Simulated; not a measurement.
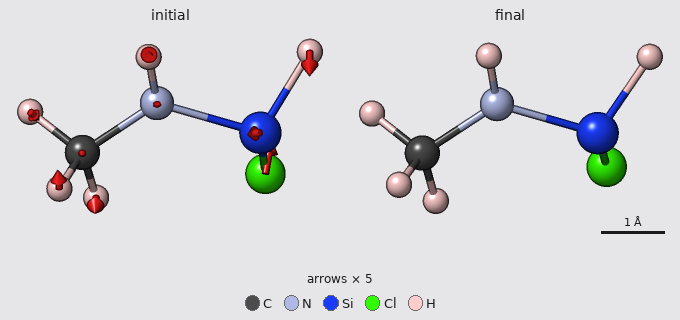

The structure of CH5ClNSi (multiplicity 2) before (left) and after (right) a relaxation, at one scale. The red arrows give the displacements, 5 times their true length.

A ball-and-stick model, seen from a free direction.

The start comes from PBE-D4/def2-SVP.

The calculation used an electronic-structure code, UKS PBE0-D4/def2-TZVP.

Input
```yaml
crystal:
  periodic: [false, false, false]
  atoms:
    - {symbol: C, position_ang: [0.270098, 0.757069, -0.946733]}
    - {symbol: N, position_ang: [0.465397, -0.359403, -0.039687]}
    - {symbol: Si, position_ang: [-0.237237, -0.535845, 1.548541]}
    - {symbol: Cl, position_ang: [-2.309694, -0.185078, 1.355194]}
    - {symbol: H, position_ang: [0.206052, 0.407903, -2.000515]}
    - {symbol: H, position_ang: [-0.690688, 1.257259, -0.710927]}
    - {symbol: H, position_ang: [1.077610, 1.523759, -0.891833]}
    - {symbol: H, position_ang: [1.304824, -0.916847, -0.229026]}
    - {symbol: H, position_ang: [0.002137, -1.995017, 1.897887]}
basis:
  gaussian: {orbitals: def2-TZVP}
magnetization: {spin_polarized: true, initial_magnetization: 1}
hamiltonian: {xc: pbe0, dispersion: d4}
relax: {f_tol: 0.005, max_steps: 150}
```

Command:
```bash
dft run in.yaml --threads 4 --pin off --events-out ev --progress --plain --max-ram 10444MiB
```

> Describe what moved and what it gained.

Over 11 accepted moves (12 points after the start) the energy falls by 0.061 eV. Largest force component: 0.9 eV/Å at the start, 0.0033 eV/Å at the end. The line search rejected the trial step at point 5 of the run, counted from 0. The largest move after the best rigid fit is that of Cl4, 0.12 Å. Largest moves by element: Cl 0.12 Å, H 0.10 Å, Si 0.06 Å, N 0.02 Å, C 0.02 Å. Near-neighbour distances that change, for instance: N2–Si3 1.746 → 1.706 Å, Si3–Cl4 2.111 → 2.075 Å, Si3–H9 1.519 → 1.494 Å, C1–H7 1.115 → 1.096 Å. Among the angles between lasting bonds that change: N2–Si3–Cl4 107.2° → 109.4°.

Cost: the PBE0-D4/def2-TZVP relaxation behind this (9 atoms in its input) took 40 s of wall time on 4 threads of Arm Neoverse V2. The host was shared with other jobs. The program was a development build.
